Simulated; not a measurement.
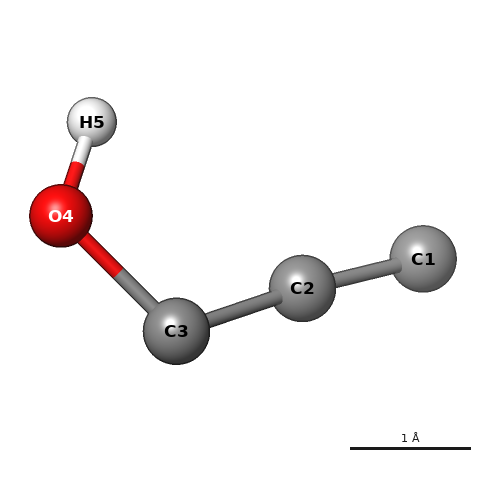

The atoms are numbered. The species has charge −1 and is a spin singlet. The computed structure is the end point of a PBE-D4/def2-SVPD optimisation. No frequency run is at hand to confirm it as a minimum.

Give the bond lengths.

| bond | length (Å) |
| --- | --- |
| C1–C2 | 1.279 |
| C2–C3 | 1.388 |
| C3–O4 | 1.366 |
| O4–H5 | 0.999 |

Timing: the run behind this (5 atoms in its input) took 17 s of wall time on 2 threads of Arm Neoverse V1. The host was shared, so the time is rough. The program was a development build.
